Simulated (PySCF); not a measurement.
Excited-state calculation, with input and output: C5H6F2

C5H6F2, computed with TDDFT PBE0/def2-TZVP, vertical, gas phase, core orbitals frozen in the response (PySCF 2.14.0).

The geometry comes from this level: GFN2-xTB. It belongs to a series of runs on one base structure; here: PBE0/def2-TZVP; 1 states; guess huckel.

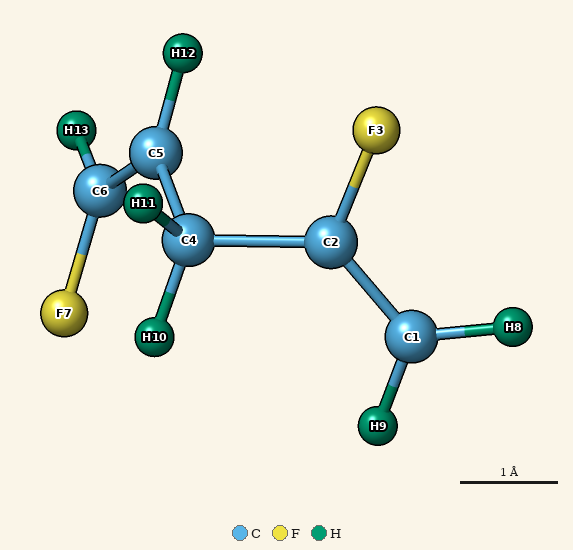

Figure 1. The input geometry (ball-and-stick view, seen at a tilt; atoms are numbered from 1 in the order of the input). Bond lengths as drawn: C–C 1.32 to 1.50 Å, C–F 1.35 to 1.36 Å and C–H 1.07 to 1.09 Å.

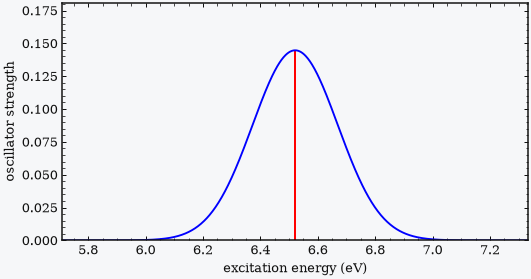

Figure 2. Computed excitations as sticks (degenerate states added up, dark ones marked on the axis), with a Gaussian envelope of 0.35 eV full width at half maximum, scaled to the tallest. Of the 1 states the lowest lies at 6.52 eV (f = 0.145); the strongest line is at 6.52 eV, or 190 nm (f = 0.145).

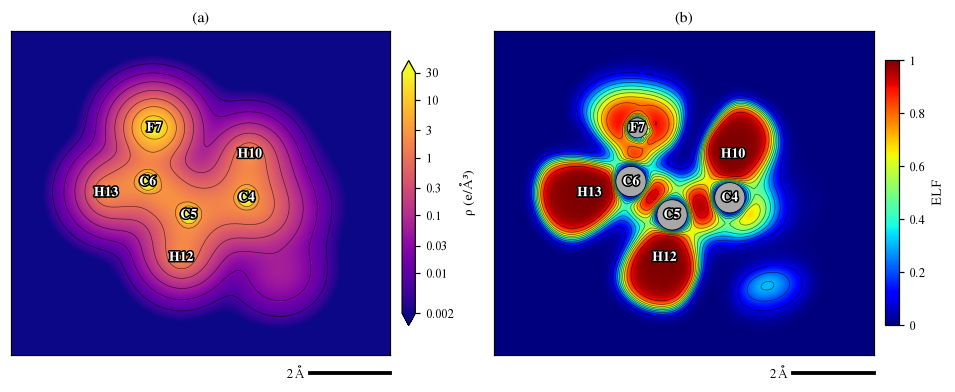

Figure 3. (a) electron density; (b) electron localisation function on the plane of atoms F7, C6 and H13. Grey discs, where drawn, cover atomic cores. C–C (1.32 Å): ρ at the midpoint is about 2.5 e/Å³; the ELF peaks at about 0.90 between the atoms; a double or triple bond.

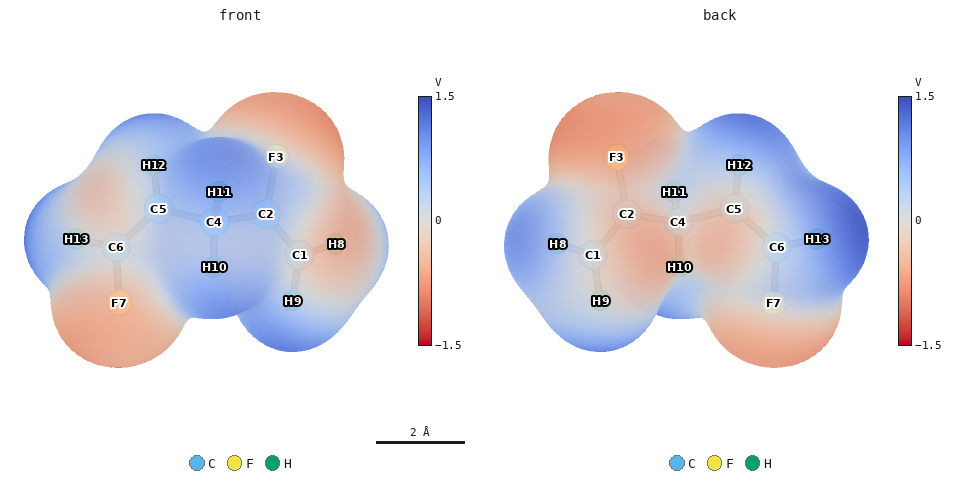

Figure 4. The molecular electrostatic potential painted on the density surface at 0.002 e/bohr³, seen face on and from behind; the colour scale runs from red (negative) to blue (positive). A positive charge is drawn to the negative regions and a negative charge to the positive ones.

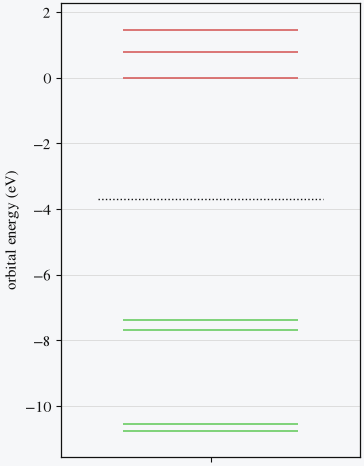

Figure 5. Orbital energies near the frontier; the dotted line parts filled from empty levels, and levels within 0.02 eV of each other stand side by side. Highest filled −7.37 eV, lowest empty −0.02 eV, 7.35 eV apart.

The input and output of the run follow.

Input
```
{"job": {"kind": "uv", "xc": "PBE0", "basis": "def2-TZVP", "nstates": 1, "ntriplets": 0, "tda": false, "scf": {"guess": "huckel"}}, "charge": 0, "multiplicity": 1}
C      2.018808    -0.789444    -0.288849
C      1.290456     0.286433    -0.068359
F      1.658180     1.467952    -0.621440
C      0.031747     0.394346     0.738322
C     -1.142779     0.603949    -0.172296
C     -2.154476    -0.234155    -0.287739
F     -2.237746    -1.364625     0.436935
H      2.905691    -0.748295    -0.895244
H      1.742876    -1.735911     0.134386
H     -0.102152    -0.511669     1.327269
H      0.122163     1.255793     1.407128
H     -1.132390     1.490518    -0.786191
H     -3.004766    -0.114406    -0.941650
```

The first line tells a small driver script what to run in PySCF; the rest is the geometry in Å.

Command:
```bash
OMP_NUM_THREADS=1 python <driver script> task.json out
```

Log
```
final grid: 111480 points
cycle   1  E = -385.8612286300  dE =  4.676e+00  |g| = 6.252e+00  |ddm| = 4.542e+00
cycle   2  E = -365.0184063018  dE =  2.084e+01  |g| = 9.413e+00  |ddm| = 2.509e+02
cycle   3  E = -392.7608127305  dE = -2.774e+01  |g| = 1.766e+00  |ddm| = 2.508e+02
cycle   4  E = -392.3376571367  dE =  4.232e-01  |g| = 2.129e+00  |ddm| = 4.353e+00
cycle   5  E = -393.4879022700  dE = -1.150e+00  |g| = 2.971e-01  |ddm| = 3.347e+00
cycle   6  E = -393.4985483606  dE = -1.065e-02  |g| = 2.021e-01  |ddm| = 3.805e-01
cycle   7  E = -393.5074978597  dE = -8.949e-03  |g| = 4.301e-02  |ddm| = 1.722e-01
cycle   8  E = -393.5078785819  dE = -3.807e-04  |g| = 1.336e-02  |ddm| = 4.132e-02
cycle   9  E = -393.5079185995  dE = -4.002e-05  |g| = 2.714e-03  |ddm| = 1.266e-02
cycle  10  E = -393.5079202366  dE = -1.637e-06  |g| = 8.288e-04  |ddm| = 2.512e-03
cycle  11  E = -393.5079203914  dE = -1.547e-07  |g| = 1.816e-04  |ddm| = 7.059e-04
cycle  12  E = -393.5079203971  dE = -5.749e-09  |g| = 8.551e-05  |ddm| = 1.841e-04
cycle  13  E = -393.5079203981  dE = -9.937e-10  |g| = 2.469e-05  |ddm| = 7.409e-05
converged SCF energy = -393.5079203981

Static polarisability (au): isotropic 60.008, principal 46.441 60.348 73.236

Singlet excitations
state   eV       nm        f      main configurations
  1   6.5213    190.1   0.14470   H->L 0.86, H-1->L+1 0.10
```

Key numbers

```csv
quantity,value
outcome,converged
total energy,−393.507920 hartree
HOMO,−7.37 eV
LUMO,−0.02 eV
dipole moment,0.60 D
mean polarisability,60.01 a.u.
lowest excitation,6.52 eV
hardware,"1 CPU thread, shared host"
wall time,45 s
peak memory,0.96 GiB
```

Notes

Settings noted for this run: PBE0/def2-TZVP; 1 states; guess huckel.

Hardware: one thread of Intel Xeon Platinum 8259CL. The machine was shared with other jobs.
